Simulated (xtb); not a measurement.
Frequency calculation, with input and output: C2H10GeN2 (part 1 of 2)

System: C2H10GeN2, SMILES CC[NH][GeH2][NH2].
Method: GFN2-xTB (xtb 6.7.1).

The geometry was optimised with GFN2-xTB.

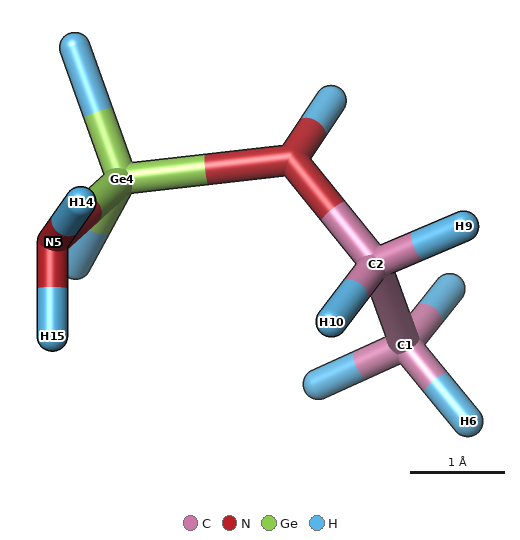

Fig. 1: The structure (stick view, seen at a tilt; atoms are numbered from 1 in the order of the input). Sticks mark near contacts. Bond lengths as drawn: C–C 1.53 Å, C–H 1.09 to 1.10 Å, C–N 1.45 Å, Ge–H 1.50 to 1.51 Å, Ge–N 1.80 to 1.83 Å and H–N 1.01 Å.

### Input file (struc.xyz)
```
15
start
C     -1.46052300     0.84464000     1.17874200
C     -0.08090700     1.12977900     0.58938300
N      0.82453700    -0.00032700     0.63661400
Ge     0.72965600    -1.39967800    -0.53818900
N      0.96700000    -0.84029800    -2.23705500
H     -2.09410800     1.72550500     1.10782600
H     -1.93279800     0.02565100     0.63771600
H     -1.37263200     0.56089500     2.22590500
H      0.37691100     1.97057300     1.12412100
H     -0.18925400     1.42022500    -0.46015500
H      0.99581600    -0.27255500     1.59480600
H     -0.55100000    -2.20260900    -0.56949400
H      1.89404000    -2.26156300    -0.16026400
H      1.73326000    -0.20032400    -2.39107300
H      0.16001400    -0.49993400    -2.73887500
```

### File xcontrol
```
$symmetry
   desy=0.001
$end
```

Machine: 1 thread of Intel Xeon @ 2.50GHz (Skylake/Cascade Lake), 189 GiB of memory available, shared host.

Run as:
```bash
xtb -c 0 --hess -I xcontrol --gfn 2 -- struc.xyz > run.log 2> xtb.err
```

### Output
```
* xtb version 6.7.1
   ID    Z sym.   atoms
    1    6 C      1, 2
    2    7 N      3, 5
    3   32 Ge     4
    4    1 H      6-15

           -------------------------------------------------
          |                Calculation Setup                |
           -------------------------------------------------

          program call               : xtb -c 0 --hess -I xcontrol --gfn 2 -- struc.xyz
          coordinate file            : struc.xyz
          omp threads                :                     1

           -------------------------------------------------
          |                 G F N 2 - x T B                 |
           -------------------------------------------------

      * Hamiltonian:
        H0-scaling (s, p, d)           1.850000    2.230000    2.230000
        zeta-weighting                 0.500000
      * Dispersion:
        s8                             2.700000
        a1                             0.520000
        a2                             5.000000
        s9                             5.000000
      * Repulsion:
        kExp                           1.500000    1.000000
        rExp                           1.000000
      * Coulomb:
        alpha                          2.000000
        third order                    shell-resolved
        anisotropic                    true
        a3                             3.000000
        a5                             4.000000
        cn-shift                       1.200000
        cn-exp                         4.000000
        max-rad                        5.000000

          ...................................................
          :                      SETUP                      :
          :.................................................:
          :  # basis functions                  36          :
          :  # atomic orbitals                  35          :
          :  # shells                           21          :
          :  # electrons                        32          :
          :  max. iterations                   250          :
          :  Hamiltonian                  GFN2-xTB          :
          :  restarted?                      false          :
          :  GBSA solvation                  false          :
          :  PC potential                    false          :
          :  electronic temp.          300.0000000     K    :
          :  accuracy                    1.0000000          :
          :  -> integral cutoff          0.2500000E+02      :
          :  -> integral neglect         0.1000000E-07      :
          :  -> SCF convergence          0.1000000E-05 Eh   :
          :  -> wf. convergence          0.1000000E-03 e    :
          :  Broyden damping             0.4000000          :
          :  net charge                          0          :
          :  unpaired electrons                  0          :
          ...................................................

 iter      E             dE          RMSdq      gap      omega  full diag
   1    -16.7617786 -0.167618E+02  0.653E+00    4.95       0.0  T
   2    -16.6965371  0.652415E-01  0.103E+01    9.48       1.0  T
   3    -17.2812727 -0.584736E+00  0.504E+00    8.11       1.0  T
   4    -17.2928963 -0.116237E-01  0.308E+00    7.91       1.0  T
   5    -17.3391741 -0.462778E-01  0.658E-01    7.18       1.0  T
   6    -17.3402367 -0.106258E-02  0.186E-01    7.28       1.0  T
   7    -17.3403049 -0.682724E-04  0.374E-02    7.32       1.0  T
   8    -17.3403107 -0.571371E-05  0.400E-02    7.32       1.0  T
   9    -17.3403148 -0.417649E-05  0.807E-03    7.32       3.2  T
  10    -17.3403149 -0.721893E-07  0.205E-03    7.32      12.6  T
  11    -17.3403149 -0.414470E-08  0.111E-03    7.32      23.3  T
  12    -17.3403149 -0.345958E-08  0.651E-05    7.32     396.7  T
  13    -17.3403149 -0.137952E-10  0.444E-05    7.32     582.0  T

   *** convergence criteria satisfied after 13 iterations ***

         #    Occupation            Energy/Eh            Energy/eV
      -------------------------------------------------------------
         1        2.0000           -0.6353511             -17.2888
       ...           ...                  ...                  ...
        10        2.0000           -0.4671157             -12.7109
        11        2.0000           -0.4583538             -12.4724
        12        2.0000           -0.4463581             -12.1460
        13        2.0000           -0.4286712             -11.6647
        14        2.0000           -0.4240946             -11.5402
        15        2.0000           -0.3816431             -10.3850
        16        2.0000           -0.3626529              -9.8683 (HOMO)
        17                         -0.0938022              -2.5525 (LUMO)
        18                         -0.0845723              -2.3013
        19                         -0.0378721              -1.0306
        20                         -0.0314012              -0.8545
        21                          0.0607439               1.6529
       ...                                ...                  ...
        35                          1.1611368              31.5961
      -------------------------------------------------------------
                  HL-Gap            0.2688507 Eh            7.3158 eV
             Fermi-level           -0.2282276 Eh           -6.2104 eV

 SCC (total)                   0 d,  0 h,  0 min,  0.023 sec
 SCC setup                      ...        0 min,  0.000 sec (  0.943%)
 Dispersion                     ...        0 min,  0.000 sec (  0.762%)
 classical contributions        ...        0 min,  0.000 sec (  0.232%)
 integral evaluation            ...        0 min,  0.003 sec ( 13.391%)
 iterations                     ...        0 min,  0.012 sec ( 52.480%)
 molecular gradient             ...        0 min,  0.007 sec ( 30.628%)
 printout                       ...        0 min,  0.000 sec (  1.366%)

         :::::::::::::::::::::::::::::::::::::::::::::::::::::
         ::                     SUMMARY                     ::
         :::::::::::::::::::::::::::::::::::::::::::::::::::::
         :: total energy             -17.148567423132 Eh    ::
         :: gradient norm              0.000024380572 Eh/a0 ::
         :: HOMO-LUMO gap              7.315799528443 eV    ::
         ::.................................................::
         :: SCC energy               -17.340290774745 Eh    ::
         :: -> isotropic ES            0.019337266631 Eh    ::
         :: -> anisotropic ES          0.004654801848 Eh    ::
         :: -> anisotropic XC          0.010809567873 Eh    ::
         :: -> dispersion             -0.008645378276 Eh    ::
         :: repulsion energy           0.191723351613 Eh    ::
         :: add. restraining           0.000000000000 Eh    ::
         :: total charge               0.000000000000 e     ::
         :::::::::::::::::::::::::::::::::::::::::::::::::::::

           -------------------------------------------------
          |                Numerical Hessian                |
           -------------------------------------------------
step length          :   0.00500
SCC accuracy         :   0.30000
Hessian scale factor :   1.00000
frozen atoms in %    :   0.00000    0
RMS gradient         :   0.00002
estimated CPU  time      0.02 min

writing file <hessian>.

 projected vibrational frequencies (cm⁻¹)
eigval :       -0.00    -0.00    -0.00     0.00     0.00     0.00
eigval :       49.19    97.56   144.34   160.01   214.04   288.59
eigval :      397.70   465.97   486.45   513.68   612.42   617.21
eigval :      661.04   722.95   797.88   819.06   840.01   949.76
eigval :     1062.22  1094.61  1130.68  1244.55  1317.50  1359.53
eigval :     1401.93  1484.45  1491.31  1496.69  1498.19  1886.28
eigval :     2018.29  2908.85  2940.99  3011.59  3024.35  3032.91
eigval :     3408.11  3429.00  3455.96
           -------------------------------------------------
          |                Property Printout                |
           -------------------------------------------------

    * Orbital Energies and Occupations

         #    Occupation            Energy/Eh            Energy/eV
      -------------------------------------------------------------
         1        2.0000           -0.6353509             -17.2888
       ...           ...                  ...                  ...
         4        2.0000           -0.5789683             -15.7545
         5        2.0000           -0.5581932             -15.1892
         6        2.0000           -0.5210586             -14.1787
         7        2.0000           -0.5066315             -13.7861
         8        2.0000           -0.4985917             -13.5674
         9        2.0000           -0.4888814             -13.3031
        10        2.0000           -0.4671156             -12.7109
        11        2.0000           -0.4583536             -12.4724
        12        2.0000           -0.4463580             -12.1460
        13        2.0000           -0.4286711             -11.6647
        14        2.0000           -0.4240946             -11.5402
        15        2.0000           -0.3816427             -10.3850
        16        2.0000           -0.3626527              -9.8683 (HOMO)
        17                         -0.0938021              -2.5525 (LUMO)
        18                         -0.0845721              -2.3013
        19                         -0.0378719              -1.0305
        20                         -0.0314011              -0.8545
        21                          0.0607440               1.6529
        22                          0.0743609               2.0235
        23                          0.1087889               2.9603
        24                          0.1271710               3.4605
        25                          0.1449085               3.9432
        26                          0.1599312               4.3519
        27                          0.1987808               5.4091
       ...                                ...                  ...
        35                          1.1611368              31.5961
      -------------------------------------------------------------
                  HL-Gap            0.2688507 Eh            7.3158 eV
             Fermi-level           -0.2282274 Eh           -6.2104 eV

     #   Z          covCN         q      C6AA      α(0)
     1   6 C        3.750    -0.109    22.650     6.787
     2   6 C        3.758     0.025    20.202     6.408
     3   7 N        2.601    -0.304    27.846     7.837
     4  32 Ge       3.570     0.203   168.629    23.365
     5   7 N        2.554    -0.375    29.705     8.094
     6   1 H        0.925     0.035     2.520     2.482
     7   1 H        0.925     0.039     2.469     2.457
     8   1 H        0.925     0.034     2.532     2.489
     9   1 H        0.924     0.023     2.686     2.563
    10   1 H        0.924     0.027     2.625     2.534
    11   1 H        0.861     0.144     1.440     1.879
    12   1 H        0.935    -0.032     3.674     2.997
    13   1 H        0.939    -0.031     3.643     2.984
    14   1 H        0.861     0.162     1.320     1.800
    15   1 H        0.861     0.159     1.343     1.815

 Mol. C6AA /au·bohr⁶  :       2312.885016
 Mol. C8AA /au·bohr⁸  :      76520.195719
 Mol. α(0) /au        :         76.492159

Wiberg/Mayer (AO) data.
largest (>0.10) Wiberg bond orders for each atom
```
